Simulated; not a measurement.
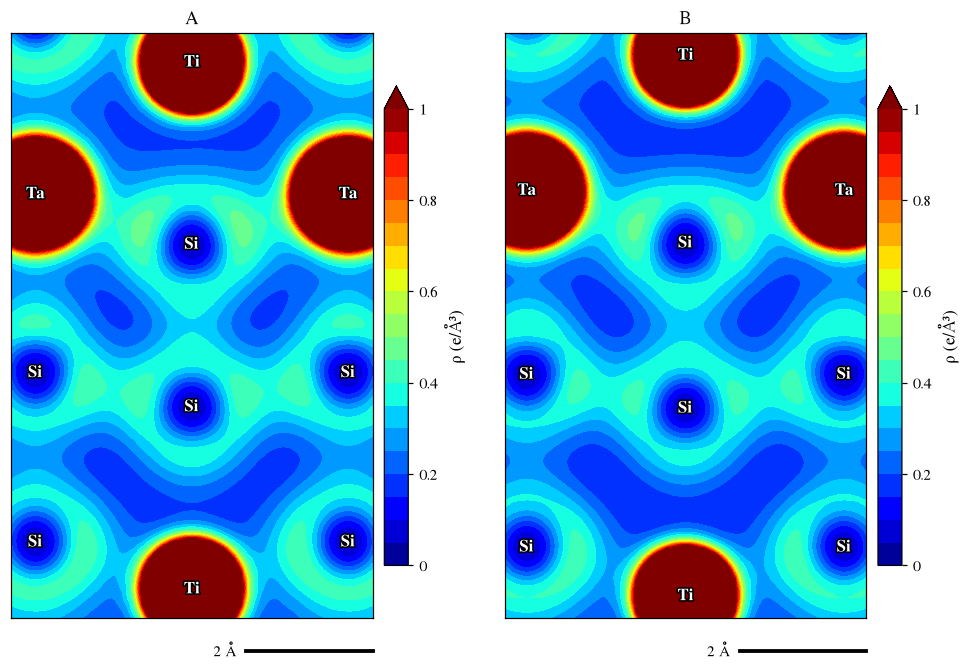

TaTiSi$_{4}$. The valence pseudo-density of two cells that differ in size and shape, on the (101̄) plane of each (indices in the axes of the calculation cell), at one length scale and on one colour scale; one has 14.4 and the other 15.3 Å³ an atom.

Space group F222; a structure generated by program, which may or may not match a known phase; computed without spin polarisation.

Level of theory: DFT PBE, scalar-relativistic, plane waves, PAW.

The density is the valence pseudo-density of a PAW calculation; it isn't the true density close to the nuclei.

Q: Which is the denser cell? Describe the effect of the change.

A: Panel A is the smaller cell, by 6 % in volume. From the larger cell to the smaller, the shortest Ta–Si contact goes from 2.64 to 2.60 Å; Ti–Si goes from 2.62 to 2.58 Å, and the density at its midpoint from 0.29 to 0.31 e/Å³; Si–Si goes from 2.56 to 2.53 Å; the pressure goes from −8 to 0.0 GPa.

Wall times with 6 atoms in the input: PBE cell relaxation, 29 s; PBE fixed-volume relaxation, 54 s. They ran on 4 threads of Arm Neoverse V1. The times give a sense of scale, and aren't a controlled comparison. The hosts were shared, and the program was a development build.
